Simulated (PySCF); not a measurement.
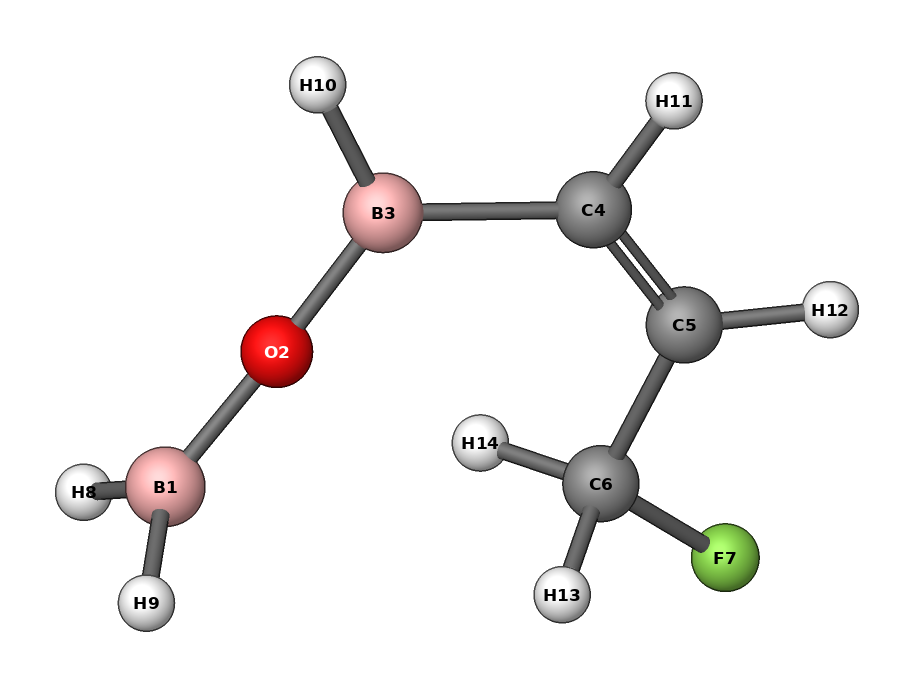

The questions are on isotropic NMR shieldings of the H atoms. Computed geometry: GFN2-xTB optimisation. No frequency run is at hand to confirm it as a minimum. Properties computed with GIAO PBE0/pcSseg-1 NMR shielding, non-relativistic, gas phase (PySCF 2.14.0).

Give the isotropic NMR shieldings of the H atoms atom by atom.

```
atom  σ (ppm)
  H8    26.05
  H9    26.10
 H10    26.33
 H11    25.55
 H12    24.44
 H13    25.96
 H14    25.88
```

The geometry is semi-empirical. Around B such bond lengths and angles can be off by a tenth of an ångström or more and by several degrees, and values that hang on the shape move with them.

The PBE0/pcSseg-1 NMR shielding run behind this (14 atoms in its input) took 35 s of wall time on one thread of Arm Neoverse N1, with a peak memory of 0.72 GiB. The host was shared with other jobs.
